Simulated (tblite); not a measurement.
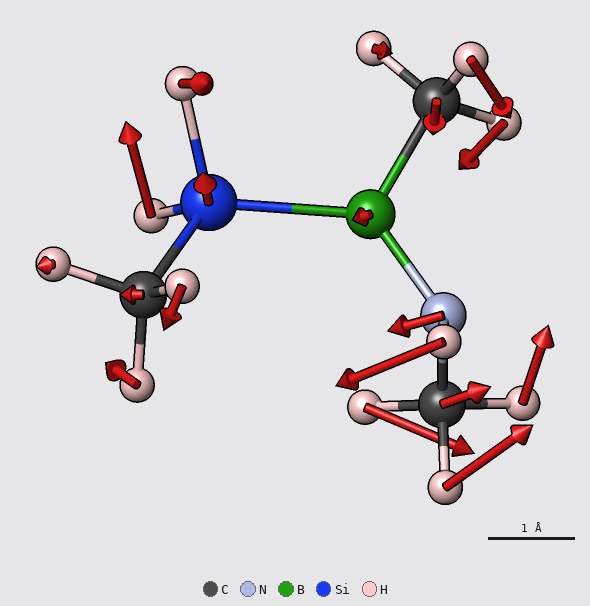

This is a relaxation of C3H12BNSi. The starting structure is drawn; red arrows show the displacements, at their true length. The two geometries are superimposed by the best rigid fit.

A ball-and-stick model, seen from a free direction.

Theory: GFN2-xTB geometry optimisation, gas phase in tblite 0.8.0. 

Atoms of which element are displaced furthest, and by how much?

Hydrogen: up to 1.57 Å, against 0.74 Å for nitrogen.

Describe the change and its energy.

The energy falls by 161.0 kJ/mol in 179 geometry steps. An H atom moves most after the best rigid fit: 1.57 Å. Largest moves by element: H 1.57 Å, N 0.74 Å, C 0.70 Å, Si 0.57 Å, B 0.28 Å. Near-neighbour distances that change, for instance: B–N 1.500 → 1.385 Å, C–Si 1.851 → 1.912 Å, B–Si 1.910 → 1.969 Å, C–H 1.128 → 1.086 Å. Bond angles that change, for instance: C–N–B 115.1° → 129.3°, N–B–Si 127.8° → 119.3°, B–Si–H 106.9° → 114.8°. Among other motions, groups turn about B–Si by about 30°. The run took 1.1 s on 1 thread of Arm Neoverse V1 (shared host).
